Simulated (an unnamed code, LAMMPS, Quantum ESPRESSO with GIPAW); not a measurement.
# What 27Al NMR sees in a model aluminate glass

The model is an aluminate glass of 26 atoms, Al8Ba3O15, relaxed by DFT.

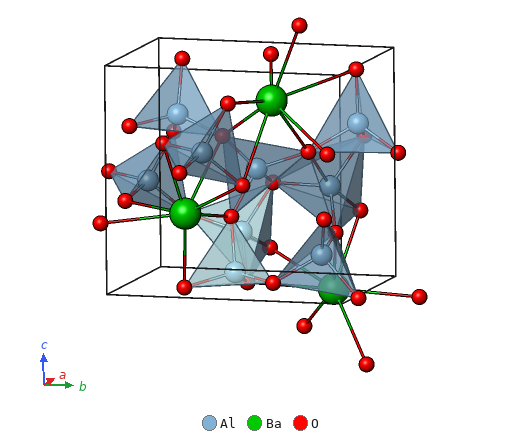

The relaxed model (aluminium light blue, barium green, oxygen red). Some periodic images of atoms are drawn too.

```tsv
atom	surroundings	further	mean bond (Å)	bridge angle (°)
Al1	Al[4]	next 5 Al (an anion bridges three) (a shared edge)	1.790	143
Al2	Al[4]	next 4 Al	1.764	121
Al3	Al[4]	next 5 Al (an anion bridges three)	1.829	130
Al4	Al[5]	next 6 Al (an anion bridges three) (a shared edge)	1.910	139
Al5	Al[4]	next 4 Al	1.778	136
Al6	Al[4]	next 5 Al (an anion bridges three)	1.763	116
Al7	Al[4]	next 4 Al	1.789	134
Al8	Al[4]	next 5 Al (an anion bridges three) (a shared edge)	1.783	133
```

Estimate the calculated NMR parameters of the sites listed (PBE; shieldings by GIPAW, field gradients by a separate PAW run).

To turn shieldings into shifts, lines fitted to measured solids are used. 27Al: δ = (560.1 − σ) / 0.902, zero at aqueous Al3+, fitted to 7 measured sites in Al2O3, Al2PO4(OH)3, Al2SiO5, AlOOH, AlPO4 and Na2Al2B2O7, with a scatter of 4.0 ppm (standard error over the points kept). Those crystals were relaxed in atoms and cell by the unnamed code on the PAW set used for this model (soft_1). The σ that goes into the line is σ_iso plus the shape term of a spherical sample, 8.3 ppm here. Of the shifts, some of 27Al (fitted from 12.6 to 70.3 ppm) lie beyond the fitted range, where the error can exceed the scatter.

σ_iso holds no macroscopic shape term. C_Q is for 27Al.

```tsv
atom	σ_iso (ppm)	span (ppm)	δ_iso (ppm)	C_Q (MHz)	η_Q
Al1	487.0	72.2	71.8	10.01	0.28
Al2	472.2	46.2	88.1	-5.77	0.60
Al3	490.7	48.9	67.7	-8.52	0.84
Al4	502.8	55.1	54.2	-5.02	0.59
Al5	479.6	26.9	79.9	4.09	0.82
Al6	471.1	20.9	89.3	3.25	0.84
Al7	481.3	37.0	78.0	6.04	0.21
Al8	480.7	39.8	78.7	17.26	0.16
```

Higher coordination shields Al: the mean shift drops by 25 ppm for each further neighbour, judged on single atoms in some classes. Over the 7 sites of class Al[4], δ_iso falls with the mean bond length, by 3.3 ppm for each 0.01 Å (correlation -0.92; few points, so a rough guide). A cell this small, quenched at 20 K/ps, samples local units but gives no reliable shares of them. Strain and the lack of motion tend to raise the couplings of tetrahedral and modifier sites above measured ones. In tests on four oxide crystals this set-up gave field gradients 4 to 9 % above those of a second PAW code at oxygen, and 6 % below at Al in corundum. Spin-orbit coupling is missing, which matters for the heavy atoms and their light neighbours. The k mesh (2×2×2, shifted) is coarse and was not converged for this cell. The reference line of 27Al has a scatter of 4.0 ppm.

Measured cost of this study's runs, whether or not they are used above (PBE, Ba3Al8O15, 26 atoms, k-mesh 2×2×2), on shared hosts:

| program | run | cutoff | hardware | wall time |
| --- | --- | --- | --- | --- |
| unnamed code | SCF and fields at the nuclei | 420 eV | 4 threads of Arm Neoverse V2 | 7.8 s |

Each time is that of one step. Some steps read the files of earlier runs, which need not all be listed here.

[Logs are printed without paths, hosts, clocks, repeated set-up lines and the standing remarks that a program may print on its own settings, such as how far it seeks lower states.]

[Hosts, paths, dates, database ids (printed as entryN), source tags and the programs' standing remarks are cut or masked in the printed files.]

[Where a shifted k mesh is named, it is that of the shielding runs; field gradients and relaxations by the unnamed code can have run on the unshifted mesh.]

[This study's Quantum ESPRESSO runs used a patched development version (8.0dev).]
